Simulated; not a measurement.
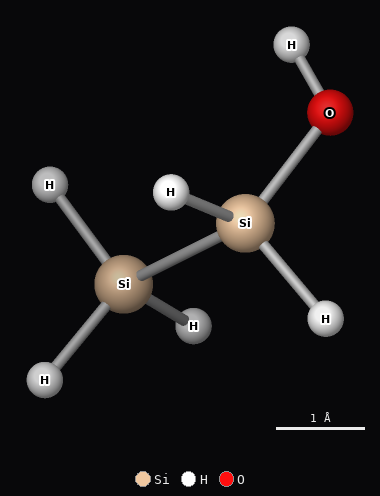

The starting structure (ball-and-stick view, seen at a tilt).

## Molecular dynamics, with input and output: Si$_{2}$H$_{6}$O (part 1 of 6)

The run: molecular dynamics of Si$_{2}$H$_{6}$O. Method and program: RKS r2SCANh/def2-SVP.

It belongs to a series of runs on one base structure; here: dynamics from the start.

The input
```yaml
crystal:
  periodic: [false, false, false]
  atoms:
    - { symbol: Si, position_ang: [-0.044915, -0.068695, -0.096976] }
    - { symbol: Si, position_ang: [0.004806, -0.022862, 2.253027] }
    - { symbol: H, position_ang: [-1.370613, -0.176251, 2.816149] }
    - { symbol: H, position_ang: [0.84893, -1.145853, 2.76638] }
    - { symbol: H, position_ang: [0.589617, 1.257726, 2.750235] }
    - { symbol: O, position_ang: [1.49369, 0.040227, -0.738565] }
    - { symbol: H, position_ang: [2.128001, -0.622951, -0.45295] }
    - { symbol: H, position_ang: [-0.792037, 1.102591, -0.626331] }
    - { symbol: H, position_ang: [-0.74808, -1.316033, -0.536669] }
basis:
  gaussian: { orbitals: def2-SVP }
hamiltonian:
  xc: r2scanh
md:
  timestep: 0.5
  n_steps: 300
  ensemble: nvt_nose_hoover
  temperature: 1000.0
  initial_velocities: maxwell_boltzmann
  seed: 607253
  nose_hoover: { tau: 300.0, chain_length: 1 }
```

Command:
```bash
dft run input.yaml --threads 1 --pin off --max-ram 2048MiB --backend cpu --events-out ev --progress --plain --runs-dir out
```

Output
```
Engine: dft, aarch64-unknown-linux-gnu
Functional definition: r2SCANh
  parameter a = 0.1
  parameter k0 = 0.174
  parameter k1 = 0.065
  parameter a1 = 4.9479
  exchange = (1 - a)*r2scan_x(k0 = k0, k1 = k1, a1 = a1) + a*exact_x
  correlation = r2scan_c
818 factors; integrals over basis functions are off by at most 3.3e-4 eV
mean field evaluation 1: about -17887.5560 eV, gradient 4.6e1 eV
mean field evaluation 2: about -17877.9293 eV, gradient 8.3e1 eV
mean field evaluation 4: about -17891.2537 eV, gradient 1.4e0 eV
mean field evaluation 8: about -17891.2585 eV, gradient 7.8e-3 eV
mean field -17891.25854320 eV, -657.4916243319 hartree, gradient 7.4e-5 eV, S^2 0.000000; 0 other end points of the search recorded, 0 dependent functions left out
the calculation of the forces begins
reference -17891.25855250 eV, -657.4916246737 hartree; 21, 21 occupied and 59, 59 virtual orbitals, 818 factors
md step     0: t =     0.00 fs  T =  1000.0 K  F+E_penalty+E_count = -17891.25854320 eV  E_kin = 0.904820 eV  conserved = -17890.35372321 eV  (21 SCF iters)
these checks for a lower state are left out or cut short: starts, cluster_reference, orbital_swaps, neighbouring_geometries, increment
818 factors; integrals over basis functions are off by at most 3.3e-4 eV
mean field evaluation 16: about -17891.2457 eV, gradient 2.6e-2 eV
mean field -17891.24572339 eV, -657.4911532128 hartree, gradient 2.9e-5 eV, S^2 0.000000; 0 other end points of the search recorded, 0 dependent functions left out
the calculation of the forces begins
reference -17891.24573271 eV, -657.4911535552 hartree; 21, 21 occupied and 59, 59 virtual orbitals, 818 factors
md step     1: t =     0.50 fs  T =   986.1 K  F+E_penalty+E_count = -17891.24572339 eV  E_kin = 0.892239 eV  conserved = -17890.35348407 eV  (23 SCF iters)
[... from here on the SCF iterations and repeated set-up lines of each step are left out, up to the last step ...]
md step     2: t =     1.00 fs  T =   948.7 K  F+E_penalty+E_count = -17891.21126659 eV  E_kin = 0.858408 eV  conserved = -17890.35285839 eV  (23 SCF iters)
md step     3: t =     1.50 fs  T =   898.4 K  F+E_penalty+E_count = -17891.16503464 eV  E_kin = 0.812877 eV  conserved = -17890.35215838 eV  (23 SCF iters)
md step     4: t =     2.00 fs  T =   847.3 K  F+E_penalty+E_count = -17891.11822024 eV  E_kin = 0.766615 eV  conserved = -17890.35160645 eV  (22 SCF iters)
md step     5: t =     2.50 fs  T =   805.0 K  F+E_penalty+E_count = -17891.07971868 eV  E_kin = 0.728398 eV  conserved = -17890.35132318 eV  (23 SCF iters)
md step     6: t =     3.00 fs  T =   776.6 K  F+E_penalty+E_count = -17891.05407742 eV  E_kin = 0.702726 eV  conserved = -17890.35135582 eV  (22 SCF iters)
md step     7: t =     3.50 fs  T =   761.5 K  F+E_penalty+E_count = -17891.04068910 eV  E_kin = 0.689005 eV  conserved = -17890.35169187 eV  (22 SCF iters)
md step     8: t =     4.00 fs  T =   753.6 K  F+E_penalty+E_count = -17891.03405731 eV  E_kin = 0.681830 eV  conserved = -17890.35223872 eV  (23 SCF iters)
md step     9: t =     4.50 fs  T =   743.4 K  F+E_penalty+E_count = -17891.02541210 eV  E_kin = 0.672639 eV  conserved = -17890.35278936 eV  (23 SCF iters)
md step    10: t =     5.00 fs  T =   721.8 K  F+E_penalty+E_count = -17891.00610455 eV  E_kin = 0.653098 eV  conserved = -17890.35302804 eV  (23 SCF iters)
md step    11: t =     5.50 fs  T =   685.0 K  F+E_penalty+E_count = -17890.97245679 eV  E_kin = 0.619803 eV  conserved = -17890.35268086 eV  (23 SCF iters)
md step    12: t =     6.00 fs  T =   638.7 K  F+E_penalty+E_count = -17890.92965172 eV  E_kin = 0.577871 eV  conserved = -17890.35181519 eV  (23 SCF iters)
md step    13: t =     6.50 fs  T =   596.2 K  F+E_penalty+E_count = -17890.89038159 eV  E_kin = 0.539424 eV  conserved = -17890.35099940 eV  (23 SCF iters)
md step    14: t =     7.00 fs  T =   569.8 K  F+E_penalty+E_count = -17890.86642317 eV  E_kin = 0.515563 eV  conserved = -17890.35091041 eV  (23 SCF iters)
md step    15: t =     7.50 fs  T =   560.8 K  F+E_penalty+E_count = -17890.85902524 eV  E_kin = 0.507455 eV  conserved = -17890.35162970 eV  (22 SCF iters)
md step    16: t =     8.00 fs  T =   558.4 K  F+E_penalty+E_count = -17890.85776832 eV  E_kin = 0.505290 eV  conserved = -17890.35254790 eV  (23 SCF iters)
md step    17: t =     8.50 fs  T =   548.5 K  F+E_penalty+E_count = -17890.84919698 eV  E_kin = 0.496267 eV  conserved = -17890.35301102 eV  (23 SCF iters)
md step    18: t =     9.00 fs  T =   523.5 K  F+E_penalty+E_count = -17890.82638160 eV  E_kin = 0.473635 eV  conserved = -17890.35284032 eV  (24 SCF iters)
md step    19: t =     9.50 fs  T =   486.0 K  F+E_penalty+E_count = -17890.79192937 eV  E_kin = 0.439778 eV  conserved = -17890.35225794 eV  (23 SCF iters)
md step    20: t =    10.00 fs  T =   445.9 K  F+E_penalty+E_count = -17890.75493204 eV  E_kin = 0.403464 eV  conserved = -17890.35158766 eV  (23 SCF iters)
md step    21: t =    10.50 fs  T =   414.6 K  F+E_penalty+E_count = -17890.72604960 eV  E_kin = 0.375112 eV  conserved = -17890.35107061 eV  (23 SCF iters)
md step    22: t =    11.00 fs  T =   401.1 K  F+E_penalty+E_count = -17890.71361590 eV  E_kin = 0.362926 eV  conserved = -17890.35083679 eV  (23 SCF iters)
md step    23: t =    11.50 fs  T =   409.6 K  F+E_penalty+E_count = -17890.72142412 eV  E_kin = 0.370651 eV  conserved = -17890.35093508 eV  (23 SCF iters)
md step    24: t =    12.00 fs  T =   438.4 K  F+E_penalty+E_count = -17890.74786921 eV  E_kin = 0.396694 eV  conserved = -17890.35135364 eV  (23 SCF iters)
md step    25: t =    12.50 fs  T =   480.1 K  F+E_penalty+E_count = -17890.78618018 eV  E_kin = 0.434371 eV  conserved = -17890.35200780 eV  (23 SCF iters)
md step    26: t =    13.00 fs  T =   523.2 K  F+E_penalty+E_count = -17890.82590782 eV  E_kin = 0.473422 eV  conserved = -17890.35270644 eV  (23 SCF iters)
md step    27: t =    13.50 fs  T =   556.1 K  F+E_penalty+E_count = -17890.85608549 eV  E_kin = 0.503186 eV  conserved = -17890.35314630 eV  (23 SCF iters)
md step    28: t =    14.00 fs  T =   571.6 K  F+E_penalty+E_count = -17890.86995291 eV  E_kin = 0.517202 eV  conserved = -17890.35302529 eV  (23 SCF iters)
md step    29: t =    14.50 fs  T =   571.8 K  F+E_penalty+E_count = -17890.86934726 eV  E_kin = 0.517338 eV  conserved = -17890.35231429 eV  (23 SCF iters)
md step    30: t =    15.00 fs  T =   567.7 K  F+E_penalty+E_count = -17890.86478613 eV  E_kin = 0.513648 eV  conserved = -17890.35147347 eV  (22 SCF iters)
md step    31: t =    15.50 fs  T =   572.1 K  F+E_penalty+E_count = -17890.86851641 eV  E_kin = 0.517689 eV  conserved = -17890.35119505 eV  (23 SCF iters)
md step    32: t =    16.00 fs  T =   589.4 K  F+E_penalty+E_count = -17890.88458593 eV  E_kin = 0.533261 eV  conserved = -17890.35172624 eV  (23 SCF iters)
md step    33: t =    16.50 fs  T =   611.4 K  F+E_penalty+E_count = -17890.90534375 eV  E_kin = 0.553184 eV  conserved = -17890.35259725 eV  (23 SCF iters)
md step    34: t =    17.00 fs  T =   624.8 K  F+E_penalty+E_count = -17890.91803073 eV  E_kin = 0.565360 eV  conserved = -17890.35314730 eV  (23 SCF iters)
md step    35: t =    17.50 fs  T =   620.9 K  F+E_penalty+E_count = -17890.91438195 eV  E_kin = 0.561795 eV  conserved = -17890.35310320 eV  (23 SCF iters)
md step    36: t =    18.00 fs  T =   600.0 K  F+E_penalty+E_count = -17890.89496441 eV  E_kin = 0.542900 eV  conserved = -17890.35262172 eV  (23 SCF iters)
md step    37: t =    18.50 fs  T =   570.0 K  F+E_penalty+E_count = -17890.86716757 eV  E_kin = 0.515754 eV  conserved = -17890.35201032 eV  (23 SCF iters)
md step    38: t =    19.00 fs  T =   541.3 K  F+E_penalty+E_count = -17890.84062532 eV  E_kin = 0.489747 eV  conserved = -17890.35151446 eV  (23 SCF iters)
md step    39: t =    19.50 fs  T =   522.5 K  F+E_penalty+E_count = -17890.82331435 eV  E_kin = 0.472726 eV  conserved = -17890.35126329 eV  (24 SCF iters)
md step    40: t =    20.00 fs  T =   518.1 K  F+E_penalty+E_count = -17890.81934612 eV  E_kin = 0.468760 eV  conserved = -17890.35129991 eV  (23 SCF iters)
md step    41: t =    20.50 fs  T =   527.5 K  F+E_penalty+E_count = -17890.82817034 eV  E_kin = 0.477314 eV  conserved = -17890.35161135 eV  (23 SCF iters)
md step    42: t =    21.00 fs  T =   545.3 K  F+E_penalty+E_count = -17890.84477157 eV  E_kin = 0.493437 eV  conserved = -17890.35213177 eV  (23 SCF iters)
md step    43: t =    21.50 fs  T =   562.5 K  F+E_penalty+E_count = -17890.86081091 eV  E_kin = 0.508935 eV  conserved = -17890.35271898 eV  (23 SCF iters)
md step    44: t =    22.00 fs  T =   568.9 K  F+E_penalty+E_count = -17890.86702525 eV  E_kin = 0.514784 eV  conserved = -17890.35313204 eV  (23 SCF iters)
md step    45: t =    22.50 fs  T =   558.0 K  F+E_penalty+E_count = -17890.85705447 eV  E_kin = 0.504907 eV  conserved = -17890.35308779 eV  (23 SCF iters)
md step    46: t =    23.00 fs  T =   530.7 K  F+E_penalty+E_count = -17890.83165046 eV  E_kin = 0.480176 eV  conserved = -17890.35246295 eV  (23 SCF iters)
md step    47: t =    23.50 fs  T =   497.0 K  F+E_penalty+E_count = -17890.80021025 eV  E_kin = 0.449702 eV  conserved = -17890.35154333 eV  (22 SCF iters)
md step    48: t =    24.00 fs  T =   471.2 K  F+E_penalty+E_count = -17890.77627757 eV  E_kin = 0.426389 eV  conserved = -17890.35096878 eV  (23 SCF iters)
md step    49: t =    24.50 fs  T =   462.2 K  F+E_penalty+E_count = -17890.76825590 eV  E_kin = 0.418195 eV  conserved = -17890.35118607 eV  (23 SCF iters)
md step    50: t =    25.00 fs  T =   466.7 K  F+E_penalty+E_count = -17890.77311366 eV  E_kin = 0.422313 eV  conserved = -17890.35197259 eV  (23 SCF iters)
md step    51: t =    25.50 fs  T =   473.1 K  F+E_penalty+E_count = -17890.77955107 eV  E_kin = 0.428090 eV  conserved = -17890.35268026 eV  (23 SCF iters)
md step    52: t =    26.00 fs  T =   470.4 K  F+E_penalty+E_count = -17890.77726717 eV  E_kin = 0.425668 eV  conserved = -17890.35286731 eV  (23 SCF iters)
md step    53: t =    26.50 fs  T =   455.8 K  F+E_penalty+E_count = -17890.76360223 eV  E_kin = 0.412377 eV  conserved = -17890.35254311 eV  (23 SCF iters)
md step    54: t =    27.00 fs  T =   434.4 K  F+E_penalty+E_count = -17890.74369199 eV  E_kin = 0.393080 eV  conserved = -17890.35197896 eV  (23 SCF iters)
md step    55: t =    27.50 fs  T =   416.1 K  F+E_penalty+E_count = -17890.72653380 eV  E_kin = 0.376498 eV  conserved = -17890.35145130 eV  (23 SCF iters)
md step    56: t =    28.00 fs  T =   410.0 K  F+E_penalty+E_count = -17890.72068110 eV  E_kin = 0.371011 eV  conserved = -17890.35113288 eV  (23 SCF iters)
md step    57: t =    28.50 fs  T =   422.0 K  F+E_penalty+E_count = -17890.73138420 eV  E_kin = 0.381799 eV  conserved = -17890.35109703 eV  (23 SCF iters)
md step    58: t =    29.00 fs  T =   452.6 K  F+E_penalty+E_count = -17890.75928661 eV  E_kin = 0.409500 eV  conserved = -17890.35135174 eV  (23 SCF iters)
md step    59: t =    29.50 fs  T =   497.3 K  F+E_penalty+E_count = -17890.80024130 eV  E_kin = 0.450010 eV  conserved = -17890.35185526 eV  (23 SCF iters)
md step    60: t =    30.00 fs  T =   547.3 K  F+E_penalty+E_count = -17890.84603134 eV  E_kin = 0.495221 eV  conserved = -17890.35250038 eV  (24 SCF iters)
md step    61: t =    30.50 fs  T =   591.2 K  F+E_penalty+E_count = -17890.88622085 eV  E_kin = 0.534907 eV  conserved = -17890.35307775 eV  (22 SCF iters)
md step    62: t =    31.00 fs  T =   619.0 K  F+E_penalty+E_count = -17890.91155402 eV  E_kin = 0.560110 eV  conserved = -17890.35328685 eV  (23 SCF iters)
md step    63: t =    31.50 fs  T =   627.3 K  F+E_penalty+E_count = -17890.91857014 eV  E_kin = 0.567615 eV  conserved = -17890.35288082 eV  (23 SCF iters)
md step    64: t =    32.00 fs  T =   622.4 K  F+E_penalty+E_count = -17890.91309336 eV  E_kin = 0.563148 eV  conserved = -17890.35195586 eV  (23 SCF iters)
md step    65: t =    32.50 fs  T =   618.3 K  F+E_penalty+E_count = -17890.90847545 eV  E_kin = 0.559470 eV  conserved = -17890.35110053 eV  (22 SCF iters)
md step    66: t =    33.00 fs  T =   627.9 K  F+E_penalty+E_count = -17890.91695677 eV  E_kin = 0.568146 eV  conserved = -17890.35099239 eV  (22 SCF iters)
md step    67: t =    33.50 fs  T =   652.8 K  F+E_penalty+E_count = -17890.94010790 eV  E_kin = 0.590675 eV  conserved = -17890.35170438 eV  (23 SCF iters)
md step    68: t =    34.00 fs  T =   682.5 K  F+E_penalty+E_count = -17890.96779642 eV  E_kin = 0.617534 eV  conserved = -17890.35262878 eV  (22 SCF iters)
md step    69: t =    34.50 fs  T =   703.0 K  F+E_penalty+E_count = -17890.98672000 eV  E_kin = 0.636060 eV  conserved = -17890.35312619 eV  (22 SCF iters)
md step    70: t =    35.00 fs  T =   706.5 K  F+E_penalty+E_count = -17890.98969790 eV  E_kin = 0.639243 eV  conserved = -17890.35302379 eV  (22 SCF iters)
md step    71: t =    35.50 fs  T =   694.8 K  F+E_penalty+E_count = -17890.97850516 eV  E_kin = 0.628636 eV  conserved = -17890.35254095 eV  (23 SCF iters)
md step    72: t =    36.00 fs  T =   676.0 K  F+E_penalty+E_count = -17890.96084657 eV  E_kin = 0.611633 eV  conserved = -17890.35198705 eV  (23 SCF iters)
md step    73: t =    36.50 fs  T =   659.7 K  F+E_penalty+E_count = -17890.94565543 eV  E_kin = 0.596945 eV  conserved = -17890.35158462 eV  (22 SCF iters)
md step    74: t =    37.00 fs  T =   653.2 K  F+E_penalty+E_count = -17890.93950068 eV  E_kin = 0.591030 eV  conserved = -17890.35144426 eV  (23 SCF iters)
md step    75: t =    37.50 fs  T =   658.9 K  F+E_penalty+E_count = -17890.94468904 eV  E_kin = 0.596165 eV  conserved = -17890.35159800 eV  (23 SCF iters)
md step    76: t =    38.00 fs  T =   674.0 K  F+E_penalty+E_count = -17890.95869197 eV  E_kin = 0.609850 eV  conserved = -17890.35201909 eV  (23 SCF iters)
md step    77: t =    38.50 fs  T =   691.1 K  F+E_penalty+E_count = -17890.97464035 eV  E_kin = 0.625319 eV  conserved = -17890.35260550 eV  (23 SCF iters)
md step    78: t =    39.00 fs  T =   700.0 K  F+E_penalty+E_count = -17890.98310879 eV  E_kin = 0.633363 eV  conserved = -17890.35314051 eV  (23 SCF iters)
md step    79: t =    39.50 fs  T =   691.7 K  F+E_penalty+E_count = -17890.97565165 eV  E_kin = 0.625855 eV  conserved = -17890.35330308 eV  (23 SCF iters)
md step    80: t =    40.00 fs  T =   663.7 K  F+E_penalty+E_count = -17890.94975999 eV  E_kin = 0.600556 eV  conserved = -17890.35281918 eV  (23 SCF iters)
md step    81: t =    40.50 fs  T =   624.1 K  F+E_penalty+E_count = -17890.91272079 eV  E_kin = 0.564656 eV  conserved = -17890.35178559 eV  (23 SCF iters)
md step    82: t =    41.00 fs  T =   588.8 K  F+E_penalty+E_count = -17890.87978913 eV  E_kin = 0.532774 eV  conserved = -17890.35083615 eV  (24 SCF iters)
md step    83: t =    41.50 fs  T =   572.5 K  F+E_penalty+E_count = -17890.86478324 eV  E_kin = 0.517994 eV  conserved = -17890.35070646 eV  (22 SCF iters)
md step    84: t =    42.00 fs  T =   577.1 K  F+E_penalty+E_count = -17890.86962444 eV  E_kin = 0.522167 eV  conserved = -17890.35147263 eV  (22 SCF iters)
md step    85: t =    42.50 fs  T =   591.2 K  F+E_penalty+E_count = -17890.88325628 eV  E_kin = 0.534902 eV  conserved = -17890.35246926 eV  (23 SCF iters)
md step    86: t =    43.00 fs  T =   599.3 K  F+E_penalty+E_count = -17890.89102467 eV  E_kin = 0.542232 eV  conserved = -17890.35301086 eV  (22 SCF iters)
md step    87: t =    43.50 fs  T =   592.5 K  F+E_penalty+E_count = -17890.88474636 eV  E_kin = 0.536149 eV  conserved = -17890.35291980 eV  (23 SCF iters)
md step    88: t =    44.00 fs  T =   572.2 K  F+E_penalty+E_count = -17890.86573028 eV  E_kin = 0.517727 eV  conserved = -17890.35242951 eV  (23 SCF iters)
md step    89: t =    44.50 fs  T =   546.3 K  F+E_penalty+E_count = -17890.84159653 eV  E_kin = 0.494265 eV  conserved = -17890.35185808 eV  (23 SCF iters)
md step    90: t =    45.00 fs  T =   524.6 K  F+E_penalty+E_count = -17890.82144022 eV  E_kin = 0.474637 eV  conserved = -17890.35142719 eV  (23 SCF iters)
md step    91: t =    45.50 fs  T =   514.7 K  F+E_penalty+E_count = -17890.81222318 eV  E_kin = 0.465698 eV  conserved = -17890.35124516 eV  (23 SCF iters)
md step    92: t =    46.00 fs  T =   519.9 K  F+E_penalty+E_count = -17890.81690358 eV  E_kin = 0.470377 eV  conserved = -17890.35134318 eV  (23 SCF iters)
md step    93: t =    46.50 fs  T =   538.3 K  F+E_penalty+E_count = -17890.83385169 eV  E_kin = 0.487069 eV  conserved = -17890.35169939 eV  (23 SCF iters)
md step    94: t =    47.00 fs  T =   563.7 K  F+E_penalty+E_count = -17890.85722317 eV  E_kin = 0.510014 eV  conserved = -17890.35223116 eV  (23 SCF iters)
md step    95: t =    47.50 fs  T =   586.6 K  F+E_penalty+E_count = -17890.87843239 eV  E_kin = 0.530810 eV  conserved = -17890.35275605 eV  (22 SCF iters)
md step    96: t =    48.00 fs  T =   598.4 K  F+E_penalty+E_count = -17890.88915796 eV  E_kin = 0.541414 eV  conserved = -17890.35299318 eV  (23 SCF iters)
md step    97: t =    48.50 fs  T =   595.0 K  F+E_penalty+E_count = -17890.88569097 eV  E_kin = 0.538371 eV  conserved = -17890.35268768 eV  (23 SCF iters)
md step    98: t =    49.00 fs  T =   581.5 K  F+E_penalty+E_count = -17890.87258719 eV  E_kin = 0.526191 eV  conserved = -17890.35188081 eV  (22 SCF iters)
md step    99: t =    49.50 fs  T =   570.5 K  F+E_penalty+E_count = -17890.86171927 eV  E_kin = 0.516238 eV  conserved = -17890.35108238 eV  (22 SCF iters)
md step   100: t =    50.00 fs  T =   574.1 K  F+E_penalty+E_count = -17890.86466072 eV  E_kin = 0.519427 eV  conserved = -17890.35095204 eV  (22 SCF iters)
md step   101: t =    50.50 fs  T =   594.0 K  F+E_penalty+E_count = -17890.88327836 eV  E_kin = 0.537482 eV  conserved = -17890.35163537 eV  (23 SCF iters)
md step   102: t =    51.00 fs  T =   620.0 K  F+E_penalty+E_count = -17890.90766361 eV  E_kin = 0.561031 eV  conserved = -17890.35259795 eV  (23 SCF iters)
md step   103: t =    51.50 fs  T =   637.2 K  F+E_penalty+E_count = -17890.92366007 eV  E_kin = 0.576564 eV  conserved = -17890.35319291 eV  (23 SCF iters)
md step   104: t =    52.00 fs  T =   635.9 K  F+E_penalty+E_count = -17890.92229385 eV  E_kin = 0.575338 eV  conserved = -17890.35318781 eV  (25 SCF iters)
md step   105: t =    52.50 fs  T =   615.8 K  F+E_penalty+E_count = -17890.90354430 eV  E_kin = 0.557160 eV  conserved = -17890.35275015 eV  (22 SCF iters)
md step   106: t =    53.00 fs  T =   584.1 K  F+E_penalty+E_count = -17890.87414750 eV  E_kin = 0.528470 eV  conserved = -17890.35217267 eV  (23 SCF iters)
md step   107: t =    53.50 fs  T =   550.6 K  F+E_penalty+E_count = -17890.84321683 eV  E_kin = 0.498152 eV  conserved = -17890.35168342 eV  (23 SCF iters)
md step   108: t =    54.00 fs  T =   523.8 K  F+E_penalty+E_count = -17890.81860523 eV  E_kin = 0.473936 eV  conserved = -17890.35140634 eV  (23 SCF iters)
md step   109: t =    54.50 fs  T =   508.7 K  F+E_penalty+E_count = -17890.80480682 eV  E_kin = 0.460270 eV  conserved = -17890.35138858 eV  (23 SCF iters)
md step   110: t =    55.00 fs  T =   505.6 K  F+E_penalty+E_count = -17890.80210647 eV  E_kin = 0.457444 eV  conserved = -17890.35162849 eV  (23 SCF iters)
md step   111: t =    55.50 fs  T =   510.2 K  F+E_penalty+E_count = -17890.80662879 eV  E_kin = 0.461640 eV  conserved = -17890.35207077 eV  (23 SCF iters)
md step   112: t =    56.00 fs  T =   515.0 K  F+E_penalty+E_count = -17890.81134217 eV  E_kin = 0.465964 eV  conserved = -17890.35257724 eV  (23 SCF iters)
md step   113: t =    56.50 fs  T =   511.5 K  F+E_penalty+E_count = -17890.80839989 eV  E_kin = 0.462811 eV  conserved = -17890.35290724 eV  (23 SCF iters)
md step   114: t =    57.00 fs  T =   494.7 K  F+E_penalty+E_count = -17890.79295427 eV  E_kin = 0.447607 eV  conserved = -17890.35278433 eV  (23 SCF iters)
md step   115: t =    57.50 fs  T =   467.1 K  F+E_penalty+E_count = -17890.76722535 eV  E_kin = 0.422663 eV  conserved = -17890.35211359 eV  (22 SCF iters)
md step   116: t =    58.00 fs  T =   439.8 K  F+E_penalty+E_count = -17890.74154209 eV  E_kin = 0.397973 eV  conserved = -17890.35122909 eV  (22 SCF iters)
md step   117: t =    58.50 fs  T =   426.7 K  F+E_penalty+E_count = -17890.72907721 eV  E_kin = 0.386049 eV  conserved = -17890.35079300 eV  (23 SCF iters)
md step   118: t =    59.00 fs  T =   434.2 K  F+E_penalty+E_count = -17890.73617721 eV  E_kin = 0.392839 eV  conserved = -17890.35120889 eV  (23 SCF iters)
md step   119: t =    59.50 fs  T =   455.8 K  F+E_penalty+E_count = -17890.75664163 eV  E_kin = 0.412446 eV  conserved = -17890.35217691 eV  (22 SCF iters)
md step   120: t =    60.00 fs  T =   476.5 K  F+E_penalty+E_count = -17890.77601450 eV  E_kin = 0.431104 eV  conserved = -17890.35300877 eV  (23 SCF iters)
```

Run time: the r2SCANh/def2-SVP dynamics run behind this (9 atoms in its input) needed 17 min of wall time on one thread of Arm Neoverse V2, with a peak memory of 0.16 GiB. The host was shared, so the time is rough. The program was a development build.
